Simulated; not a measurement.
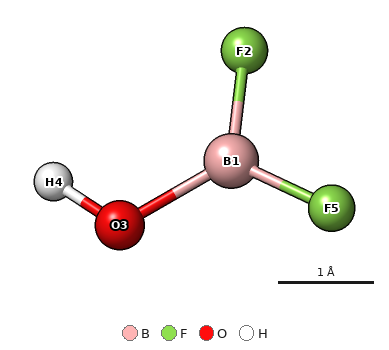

Fig. 1: The structure as given in the input (ball-and-stick view, seen at a tilt; atoms are numbered from 1 in the order of the input). Bond lengths as drawn: B–F 1.33 to 1.34 Å, B–O 1.35 Å and H–O 0.97 Å.

# Molecular dynamics, with input and output: BHOF2 (part 1 of 3)

BHOF2, computed with RKS PBE-D4/def2-SVP.

It belongs to a series of runs on one base structure; here: dynamics from the start. Figures and captions count atoms from 1; the log counts them from 0 in places.

**Log**
```
Engine: dft, aarch64-unknown-linux-gnu
Functional definition: PBE
  parameter kappa = 0.804
  parameter beta = 0.06672455060314922
  exchange = pbe_x(kappa = kappa, mu = beta*pi^2/3)
  correlation = pbe_c(beta = beta)
651 factors; their error is unknown
mean field evaluation 1: about -8158.2188 eV, gradient 5.8e1 eV
mean field evaluation 2: about -8144.0927 eV, gradient 1.0e2 eV
mean field evaluation 4: about -8163.4438 eV, gradient 5.1e0 eV
mean field evaluation 8: about -8163.4849 eV, gradient 1.2e-1 eV
mean field -8163.45633166 eV, -300.0014867992 hartree, gradient 7.5e-5 eV, S^2 0.000000; 0 other end points of the search recorded, 0 dependent functions left out
the calculation of the forces begins
reference -8163.45635686 eV, -300.0014877250 hartree; 16, 16 occupied and 45, 45 virtual orbitals, 651 factors
md step     0: t =     0.00 fs  T =   400.0 K  F+E_penalty+E_count = -8163.51008334 eV  E_kin = 0.155112 eV  conserved = -8163.35497134 eV  (23 SCF iters)
these checks for a lower state are left out or cut short: starts, cluster_reference, orbital_swaps, neighbouring_geometries, increment
651 factors; their error is unknown
mean field evaluation 16: about -8163.4827 eV, gradient 4.8e-1 eV
mean field -8163.45604267 eV, -300.0014761789 hartree, gradient 1.7e-5 eV, S^2 0.000000; 0 other end points of the search recorded, 0 dependent functions left out
the calculation of the forces begins
reference -8163.45606785 eV, -300.0014771044 hartree; 16, 16 occupied and 45, 45 virtual orbitals, 651 factors
md step     1: t =     0.50 fs  T =   399.3 K  F+E_penalty+E_count = -8163.50979279 eV  E_kin = 0.154822 eV  conserved = -8163.35497038 eV  (25 SCF iters)
[... from here on the SCF iterations and repeated set-up lines of each step are left out, up to the last step ...]
md step     2: t =     1.00 fs  T =   397.1 K  F+E_penalty+E_count = -8163.50896131 eV  E_kin = 0.153993 eV  conserved = -8163.35496795 eV  (25 SCF iters)
md step     3: t =     1.50 fs  T =   393.7 K  F+E_penalty+E_count = -8163.50762760 eV  E_kin = 0.152663 eV  conserved = -8163.35496423 eV  (25 SCF iters)
md step     4: t =     2.00 fs  T =   389.1 K  F+E_penalty+E_count = -8163.50585132 eV  E_kin = 0.150892 eV  conserved = -8163.35495947 eV  (23 SCF iters)
md step     5: t =     2.50 fs  T =   383.6 K  F+E_penalty+E_count = -8163.50370891 eV  E_kin = 0.148755 eV  conserved = -8163.35495400 eV  (23 SCF iters)
md step     6: t =     3.00 fs  T =   377.4 K  F+E_penalty+E_count = -8163.50128843 eV  E_kin = 0.146340 eV  conserved = -8163.35494819 eV  (24 SCF iters)
md step     7: t =     3.50 fs  T =   370.7 K  F+E_penalty+E_count = -8163.49868351 eV  E_kin = 0.143741 eV  conserved = -8163.35494218 eV  (24 SCF iters)
md step     8: t =     4.00 fs  T =   363.7 K  F+E_penalty+E_count = -8163.49598815 eV  E_kin = 0.141051 eV  conserved = -8163.35493680 eV  (24 SCF iters)
md step     9: t =     4.50 fs  T =   356.8 K  F+E_penalty+E_count = -8163.49328947 eV  E_kin = 0.138357 eV  conserved = -8163.35493215 eV  (24 SCF iters)
md step    10: t =     5.00 fs  T =   350.0 K  F+E_penalty+E_count = -8163.49066329 eV  E_kin = 0.135735 eV  conserved = -8163.35492850 eV  (24 SCF iters)
md step    11: t =     5.50 fs  T =   343.6 K  F+E_penalty+E_count = -8163.48816948 eV  E_kin = 0.133243 eV  conserved = -8163.35492605 eV  (24 SCF iters)
md step    12: t =     6.00 fs  T =   337.6 K  F+E_penalty+E_count = -8163.48584881 eV  E_kin = 0.130924 eV  conserved = -8163.35492490 eV  (24 SCF iters)
md step    13: t =     6.50 fs  T =   332.1 K  F+E_penalty+E_count = -8163.48372115 eV  E_kin = 0.128796 eV  conserved = -8163.35492507 eV  (24 SCF iters)
md step    14: t =     7.00 fs  T =   327.1 K  F+E_penalty+E_count = -8163.48178528 eV  E_kin = 0.126859 eV  conserved = -8163.35492648 eV  (23 SCF iters)
md step    15: t =     7.50 fs  T =   322.6 K  F+E_penalty+E_count = -8163.48002008 eV  E_kin = 0.125091 eV  conserved = -8163.35492896 eV  (24 SCF iters)
md step    16: t =     8.00 fs  T =   318.4 K  F+E_penalty+E_count = -8163.47838717 eV  E_kin = 0.123455 eV  conserved = -8163.35493228 eV  (24 SCF iters)
md step    17: t =     8.50 fs  T =   314.3 K  F+E_penalty+E_count = -8163.47683458 eV  E_kin = 0.121898 eV  conserved = -8163.35493615 eV  (24 SCF iters)
md step    18: t =     9.00 fs  T =   310.4 K  F+E_penalty+E_count = -8163.47530133 eV  E_kin = 0.120361 eV  conserved = -8163.35494025 eV  (23 SCF iters)
md step    19: t =     9.50 fs  T =   306.3 K  F+E_penalty+E_count = -8163.47372272 eV  E_kin = 0.118778 eV  conserved = -8163.35494448 eV  (25 SCF iters)
md step    20: t =    10.00 fs  T =   301.9 K  F+E_penalty+E_count = -8163.47203463 eV  E_kin = 0.117087 eV  conserved = -8163.35494809 eV  (24 SCF iters)
md step    21: t =    10.50 fs  T =   297.1 K  F+E_penalty+E_count = -8163.47017985 eV  E_kin = 0.115229 eV  conserved = -8163.35495103 eV  (24 SCF iters)
md step    22: t =    11.00 fs  T =   291.8 K  F+E_penalty+E_count = -8163.46811166 eV  E_kin = 0.113159 eV  conserved = -8163.35495305 eV  (24 SCF iters)
md step    23: t =    11.50 fs  T =   285.8 K  F+E_penalty+E_count = -8163.46579779 eV  E_kin = 0.110844 eV  conserved = -8163.35495400 eV  (24 SCF iters)
md step    24: t =    12.00 fs  T =   279.2 K  F+E_penalty+E_count = -8163.46322313 eV  E_kin = 0.108269 eV  conserved = -8163.35495382 eV  (24 SCF iters)
md step    25: t =    12.50 fs  T =   271.9 K  F+E_penalty+E_count = -8163.46039110 eV  E_kin = 0.105439 eV  conserved = -8163.35495241 eV  (24 SCF iters)
md step    26: t =    13.00 fs  T =   264.0 K  F+E_penalty+E_count = -8163.45732418 eV  E_kin = 0.102374 eV  conserved = -8163.35494987 eV  (24 SCF iters)
md step    27: t =    13.50 fs  T =   255.6 K  F+E_penalty+E_count = -8163.45406276 eV  E_kin = 0.099116 eV  conserved = -8163.35494635 eV  (24 SCF iters)
md step    28: t =    14.00 fs  T =   246.8 K  F+E_penalty+E_count = -8163.45066294 eV  E_kin = 0.095721 eV  conserved = -8163.35494205 eV  (24 SCF iters)
md step    29: t =    14.50 fs  T =   237.9 K  F+E_penalty+E_count = -8163.44719316 eV  E_kin = 0.092256 eV  conserved = -8163.35493724 eV  (24 SCF iters)
md step    30: t =    15.00 fs  T =   229.0 K  F+E_penalty+E_count = -8163.44372991 eV  E_kin = 0.088798 eV  conserved = -8163.35493224 eV  (24 SCF iters)
md step    31: t =    15.50 fs  T =   220.3 K  F+E_penalty+E_count = -8163.44035269 eV  E_kin = 0.085425 eV  conserved = -8163.35492738 eV  (24 SCF iters)
md step    32: t =    16.00 fs  T =   212.0 K  F+E_penalty+E_count = -8163.43713858 eV  E_kin = 0.082216 eV  conserved = -8163.35492300 eV  (24 SCF iters)
md step    33: t =    16.50 fs  T =   204.3 K  F+E_penalty+E_count = -8163.43415678 eV  E_kin = 0.079237 eV  conserved = -8163.35491943 eV  (24 SCF iters)
md step    34: t =    17.00 fs  T =   197.4 K  F+E_penalty+E_count = -8163.43146349 eV  E_kin = 0.076547 eV  conserved = -8163.35491695 eV  (24 SCF iters)
md step    35: t =    17.50 fs  T =   191.3 K  F+E_penalty+E_count = -8163.42909742 eV  E_kin = 0.074182 eV  conserved = -8163.35491577 eV  (24 SCF iters)
md step    36: t =    18.00 fs  T =   186.1 K  F+E_penalty+E_count = -8163.42707653 eV  E_kin = 0.072161 eV  conserved = -8163.35491602 eV  (24 SCF iters)
md step    37: t =    18.50 fs  T =   181.7 K  F+E_penalty+E_count = -8163.42539596 eV  E_kin = 0.070478 eV  conserved = -8163.35491772 eV  (24 SCF iters)
md step    38: t =    19.00 fs  T =   178.2 K  F+E_penalty+E_count = -8163.42402770 eV  E_kin = 0.069107 eV  conserved = -8163.35492080 eV  (24 SCF iters)
md step    39: t =    19.50 fs  T =   175.3 K  F+E_penalty+E_count = -8163.42292189 eV  E_kin = 0.067997 eV  conserved = -8163.35492507 eV  (24 SCF iters)
md step    40: t =    20.00 fs  T =   173.0 K  F+E_penalty+E_count = -8163.42200973 eV  E_kin = 0.067079 eV  conserved = -8163.35493025 eV  (24 SCF iters)
md step    41: t =    20.50 fs  T =   170.9 K  F+E_penalty+E_count = -8163.42120790 eV  E_kin = 0.066272 eV  conserved = -8163.35493600 eV  (24 SCF iters)
md step    42: t =    21.00 fs  T =   168.9 K  F+E_penalty+E_count = -8163.42042423 eV  E_kin = 0.065482 eV  conserved = -8163.35494191 eV  (23 SCF iters)
md step    43: t =    21.50 fs  T =   166.6 K  F+E_penalty+E_count = -8163.41956399 eV  E_kin = 0.064616 eV  conserved = -8163.35494751 eV  (24 SCF iters)
md step    44: t =    22.00 fs  T =   164.0 K  F+E_penalty+E_count = -8163.41853688 eV  E_kin = 0.063584 eV  conserved = -8163.35495248 eV  (24 SCF iters)
md step    45: t =    22.50 fs  T =   160.7 K  F+E_penalty+E_count = -8163.41726329 eV  E_kin = 0.062307 eV  conserved = -8163.35495641 eV  (24 SCF iters)
md step    46: t =    23.00 fs  T =   156.6 K  F+E_penalty+E_count = -8163.41568040 eV  E_kin = 0.060721 eV  conserved = -8163.35495898 eV  (24 SCF iters)
md step    47: t =    23.50 fs  T =   151.6 K  F+E_penalty+E_count = -8163.41374692 eV  E_kin = 0.058787 eV  conserved = -8163.35495999 eV  (24 SCF iters)
md step    48: t =    24.00 fs  T =   145.7 K  F+E_penalty+E_count = -8163.41144635 eV  E_kin = 0.056487 eV  conserved = -8163.35495935 eV  (24 SCF iters)
md step    49: t =    24.50 fs  T =   138.8 K  F+E_penalty+E_count = -8163.40878855 eV  E_kin = 0.053831 eV  conserved = -8163.35495707 eV  (24 SCF iters)
md step    50: t =    25.00 fs  T =   131.1 K  F+E_penalty+E_count = -8163.40580933 eV  E_kin = 0.050856 eV  conserved = -8163.35495331 eV  (24 SCF iters)
md step    51: t =    25.50 fs  T =   122.8 K  F+E_penalty+E_count = -8163.40256818 eV  E_kin = 0.047620 eV  conserved = -8163.35494831 eV  (24 SCF iters)
md step    52: t =    26.00 fs  T =   114.0 K  F+E_penalty+E_count = -8163.39914432 eV  E_kin = 0.044202 eV  conserved = -8163.35494241 eV  (24 SCF iters)
md step    53: t =    26.50 fs  T =   104.9 K  F+E_penalty+E_count = -8163.39563126 eV  E_kin = 0.040695 eV  conserved = -8163.35493602 eV  (24 SCF iters)
md step    54: t =    27.00 fs  T =    95.9 K  F+E_penalty+E_count = -8163.39213028 eV  E_kin = 0.037201 eV  conserved = -8163.35492958 eV  (24 SCF iters)
md step    55: t =    27.50 fs  T =    87.2 K  F+E_penalty+E_count = -8163.38874353 eV  E_kin = 0.033820 eV  conserved = -8163.35492352 eV  (24 SCF iters)
md step    56: t =    28.00 fs  T =    79.0 K  F+E_penalty+E_count = -8163.38556698 eV  E_kin = 0.030649 eV  conserved = -8163.35491827 eV  (24 SCF iters)
md step    57: t =    28.50 fs  T =    71.6 K  F+E_penalty+E_count = -8163.38268401 eV  E_kin = 0.027770 eV  conserved = -8163.35491414 eV  (21 SCF iters)
md step    58: t =    29.00 fs  T =    65.1 K  F+E_penalty+E_count = -8163.38016002 eV  E_kin = 0.025249 eV  conserved = -8163.35491137 eV  (21 SCF iters)
md step    59: t =    29.50 fs  T =    59.6 K  F+E_penalty+E_count = -8163.37803860 eV  E_kin = 0.023128 eV  conserved = -8163.35491014 eV  (21 SCF iters)
md step    60: t =    30.00 fs  T =    55.3 K  F+E_penalty+E_count = -8163.37633917 eV  E_kin = 0.021429 eV  conserved = -8163.35491045 eV  (21 SCF iters)
md step    61: t =    30.50 fs  T =    51.9 K  F+E_penalty+E_count = -8163.37505674 eV  E_kin = 0.020145 eV  conserved = -8163.35491220 eV  (25 SCF iters)
md step    62: t =    31.00 fs  T =    49.6 K  F+E_penalty+E_count = -8163.37416331 eV  E_kin = 0.019248 eV  conserved = -8163.35491521 eV  (21 SCF iters)
md step    63: t =    31.50 fs  T =    48.2 K  F+E_penalty+E_count = -8163.37361093 eV  E_kin = 0.018692 eV  conserved = -8163.35491919 eV  (21 SCF iters)
md step    64: t =    32.00 fs  T =    47.5 K  F+E_penalty+E_count = -8163.37333617 eV  E_kin = 0.018412 eV  conserved = -8163.35492380 eV  (21 SCF iters)
md step    65: t =    32.50 fs  T =    47.3 K  F+E_penalty+E_count = -8163.37326536 eV  E_kin = 0.018337 eV  conserved = -8163.35492869 eV  (21 SCF iters)
md step    66: t =    33.00 fs  T =    47.4 K  F+E_penalty+E_count = -8163.37332056 eV  E_kin = 0.018387 eV  conserved = -8163.35493347 eV  (25 SCF iters)
md step    67: t =    33.50 fs  T =    47.7 K  F+E_penalty+E_count = -8163.37342539 eV  E_kin = 0.018488 eV  conserved = -8163.35493779 eV  (25 SCF iters)
md step    68: t =    34.00 fs  T =    47.9 K  F+E_penalty+E_count = -8163.37351074 eV  E_kin = 0.018569 eV  conserved = -8163.35494136 eV  (25 SCF iters)
md step    69: t =    34.50 fs  T =    47.9 K  F+E_penalty+E_count = -8163.37351960 eV  E_kin = 0.018576 eV  conserved = -8163.35494392 eV  (25 SCF iters)
md step    70: t =    35.00 fs  T =    47.6 K  F+E_penalty+E_count = -8163.37341103 eV  E_kin = 0.018466 eV  conserved = -8163.35494530 eV  (25 SCF iters)
md step    71: t =    35.50 fs  T =    47.0 K  F+E_penalty+E_count = -8163.37316289 eV  E_kin = 0.018217 eV  conserved = -8163.35494543 eV  (24 SCF iters)
md step    72: t =    36.00 fs  T =    46.0 K  F+E_penalty+E_count = -8163.37277317 eV  E_kin = 0.017829 eV  conserved = -8163.35494429 eV  (25 SCF iters)
md step    73: t =    36.50 fs  T =    44.7 K  F+E_penalty+E_count = -8163.37226000 eV  E_kin = 0.017318 eV  conserved = -8163.35494198 eV  (24 SCF iters)
md step    74: t =    37.00 fs  T =    43.1 K  F+E_penalty+E_count = -8163.37166016 eV  E_kin = 0.016721 eV  conserved = -8163.35493868 eV  (24 SCF iters)
md step    75: t =    37.50 fs  T =    41.5 K  F+E_penalty+E_count = -8163.37102634 eV  E_kin = 0.016092 eV  conserved = -8163.35493463 eV  (24 SCF iters)
md step    76: t =    38.00 fs  T =    40.0 K  F+E_penalty+E_count = -8163.37042320 eV  E_kin = 0.015493 eV  conserved = -8163.35493012 eV  (21 SCF iters)
md step    77: t =    38.50 fs  T =    38.7 K  F+E_penalty+E_count = -8163.36992259 eV  E_kin = 0.014997 eV  conserved = -8163.35492550 eV  (21 SCF iters)
md step    78: t =    39.00 fs  T =    37.8 K  F+E_penalty+E_count = -8163.36959809 eV  E_kin = 0.014677 eV  conserved = -8163.35492113 eV  (21 SCF iters)
md step    79: t =    39.50 fs  T =    37.7 K  F+E_penalty+E_count = -8163.36951947 eV  E_kin = 0.014602 eV  conserved = -8163.35491733 eV  (21 SCF iters)
md step    80: t =    40.00 fs  T =    38.3 K  F+E_penalty+E_count = -8163.36974720 eV  E_kin = 0.014833 eV  conserved = -8163.35491442 eV  (22 SCF iters)
md step    81: t =    40.50 fs  T =    39.8 K  F+E_penalty+E_count = -8163.37032765 eV  E_kin = 0.015415 eV  conserved = -8163.35491265 eV  (18 SCF iters)
md step    82: t =    41.00 fs  T =    42.2 K  F+E_penalty+E_count = -8163.37128923 eV  E_kin = 0.016377 eV  conserved = -8163.35491218 eV  (19 SCF iters)
md step    83: t =    41.50 fs  T =    45.7 K  F+E_penalty+E_count = -8163.37263986 eV  E_kin = 0.017727 eV  conserved = -8163.35491306 eV  (18 SCF iters)
md step    84: t =    42.00 fs  T =    50.2 K  F+E_penalty+E_count = -8163.37436596 eV  E_kin = 0.019451 eV  conserved = -8163.35491524 eV  (25 SCF iters)
md step    85: t =    42.50 fs  T =    55.5 K  F+E_penalty+E_count = -8163.37643302 eV  E_kin = 0.021514 eV  conserved = -8163.35491858 eV  (22 SCF iters)
md step    86: t =    43.00 fs  T =    61.5 K  F+E_penalty+E_count = -8163.37878783 eV  E_kin = 0.023865 eV  conserved = -8163.35492287 eV  (21 SCF iters)
md step    87: t =    43.50 fs  T =    68.2 K  F+E_penalty+E_count = -8163.38136202 eV  E_kin = 0.026434 eV  conserved = -8163.35492780 eV  (21 SCF iters)
md step    88: t =    44.00 fs  T =    75.2 K  F+E_penalty+E_count = -8163.38407686 eV  E_kin = 0.029144 eV  conserved = -8163.35493304 eV  (20 SCF iters)
md step    89: t =    44.50 fs  T =    82.3 K  F+E_penalty+E_count = -8163.38684864 eV  E_kin = 0.031910 eV  conserved = -8163.35493822 eV  (24 SCF iters)
md step    90: t =    45.00 fs  T =    89.4 K  F+E_penalty+E_count = -8163.38959448 eV  E_kin = 0.034651 eV  conserved = -8163.35494300 eV  (25 SCF iters)
md step    91: t =    45.50 fs  T =    96.2 K  F+E_penalty+E_count = -8163.39223789 eV  E_kin = 0.037291 eV  conserved = -8163.35494704 eV  (24 SCF iters)
md step    92: t =    46.00 fs  T =   102.5 K  F+E_penalty+E_count = -8163.39471384 eV  E_kin = 0.039764 eV  conserved = -8163.35495010 eV  (24 SCF iters)
md step    93: t =    46.50 fs  T =   108.4 K  F+E_penalty+E_count = -8163.39697288 eV  E_kin = 0.042021 eV  conserved = -8163.35495204 eV  (24 SCF iters)
md step    94: t =    47.00 fs  T =   113.5 K  F+E_penalty+E_count = -8163.39898375 eV  E_kin = 0.044031 eV  conserved = -8163.35495269 eV  (24 SCF iters)
md step    95: t =    47.50 fs  T =   118.1 K  F+E_penalty+E_count = -8163.40073517 eV  E_kin = 0.045783 eV  conserved = -8163.35495209 eV  (24 SCF iters)
md step    96: t =    48.00 fs  T =   121.9 K  F+E_penalty+E_count = -8163.40223562 eV  E_kin = 0.047285 eV  conserved = -8163.35495033 eV  (24 SCF iters)
md step    97: t =    48.50 fs  T =   125.2 K  F+E_penalty+E_count = -8163.40351195 eV  E_kin = 0.048564 eV  conserved = -8163.35494758 eV  (24 SCF iters)
md step    98: t =    49.00 fs  T =   128.1 K  F+E_penalty+E_count = -8163.40460676 eV  E_kin = 0.049663 eV  conserved = -8163.35494407 eV  (24 SCF iters)
md step    99: t =    49.50 fs  T =   130.6 K  F+E_penalty+E_count = -8163.40557472 eV  E_kin = 0.050635 eV  conserved = -8163.35494008 eV  (24 SCF iters)
md step   100: t =    50.00 fs  T =   132.9 K  F+E_penalty+E_count = -8163.40647805 eV  E_kin = 0.051542 eV  conserved = -8163.35493568 eV  (24 SCF iters)
md step   101: t =    50.50 fs  T =   135.3 K  F+E_penalty+E_count = -8163.40738267 eV  E_kin = 0.052451 eV  conserved = -8163.35493161 eV  (24 SCF iters)
md step   102: t =    51.00 fs  T =   137.8 K  F+E_penalty+E_count = -8163.40835227 eV  E_kin = 0.053424 eV  conserved = -8163.35492790 eV  (24 SCF iters)
md step   103: t =    51.50 fs  T =   140.6 K  F+E_penalty+E_count = -8163.40944483 eV  E_kin = 0.054520 eV  conserved = -8163.35492481 eV  (24 SCF iters)
md step   104: t =    52.00 fs  T =   143.9 K  F+E_penalty+E_count = -8163.41070882 eV  E_kin = 0.055786 eV  conserved = -8163.35492249 eV  (24 SCF iters)
md step   105: t =    52.50 fs  T =   147.7 K  F+E_penalty+E_count = -8163.41218027 eV  E_kin = 0.057259 eV  conserved = -8163.35492107 eV  (24 SCF iters)
md step   106: t =    53.00 fs  T =   152.0 K  F+E_penalty+E_count = -8163.41388109 eV  E_kin = 0.058960 eV  conserved = -8163.35492068 eV  (26 SCF iters)
md step   107: t =    53.50 fs  T =   157.0 K  F+E_penalty+E_count = -8163.41581787 eV  E_kin = 0.060897 eV  conserved = -8163.35492114 eV  (24 SCF iters)
md step   108: t =    54.00 fs  T =   162.6 K  F+E_penalty+E_count = -8163.41798261 eV  E_kin = 0.063060 eV  conserved = -8163.35492246 eV  (24 SCF iters)
md step   109: t =    54.50 fs  T =   168.7 K  F+E_penalty+E_count = -8163.42035342 eV  E_kin = 0.065429 eV  conserved = -8163.35492454 eV  (24 SCF iters)
md step   110: t =    55.00 fs  T =   175.3 K  F+E_penalty+E_count = -8163.42289646 eV  E_kin = 0.067969 eV  conserved = -8163.35492722 eV  (24 SCF iters)
md step   111: t =    55.50 fs  T =   182.2 K  F+E_penalty+E_count = -8163.42556834 eV  E_kin = 0.070638 eV  conserved = -8163.35493034 eV  (24 SCF iters)
md step   112: t =    56.00 fs  T =   189.2 K  F+E_penalty+E_count = -8163.42831896 eV  E_kin = 0.073385 eV  conserved = -8163.35493369 eV  (26 SCF iters)
md step   113: t =    56.50 fs  T =   196.4 K  F+E_penalty+E_count = -8163.43109446 eV  E_kin = 0.076157 eV  conserved = -8163.35493710 eV  (26 SCF iters)
md step   114: t =    57.00 fs  T =   203.5 K  F+E_penalty+E_count = -8163.43384064 eV  E_kin = 0.078900 eV  conserved = -8163.35494059 eV  (26 SCF iters)
md step   115: t =    57.50 fs  T =   210.3 K  F+E_penalty+E_count = -8163.43650506 eV  E_kin = 0.081561 eV  conserved = -8163.35494356 eV  (25 SCF iters)
md step   116: t =    58.00 fs  T =   216.9 K  F+E_penalty+E_count = -8163.43904126 eV  E_kin = 0.084095 eV  conserved = -8163.35494605 eV  (25 SCF iters)
md step   117: t =    58.50 fs  T =   223.0 K  F+E_penalty+E_count = -8163.44141051 eV  E_kin = 0.086463 eV  conserved = -8163.35494793 eV  (26 SCF iters)
md step   118: t =    59.00 fs  T =   228.6 K  F+E_penalty+E_count = -8163.44358427 eV  E_kin = 0.088635 eV  conserved = -8163.35494909 eV  (26 SCF iters)
md step   119: t =    59.50 fs  T =   233.6 K  F+E_penalty+E_count = -8163.44554593 eV  E_kin = 0.090596 eV  conserved = -8163.35494945 eV  (26 SCF iters)
md step   120: t =    60.00 fs  T =   238.1 K  F+E_penalty+E_count = -8163.44729205 eV  E_kin = 0.092343 eV  conserved = -8163.35494897 eV  (26 SCF iters)
```

Run time: the PBE-D4/def2-SVP dynamics run behind this (5 atoms in its input) needed 4.3 min of wall time on one thread of Arm Neoverse V2, with a peak memory of 0.094 GiB. Command: `dft run input.yaml --threads 1 --pin off --max-ram 2048MiB --backend cpu --events-out ev --progress --plain --runs-dir out`. The host was shared, and the program was a development build.
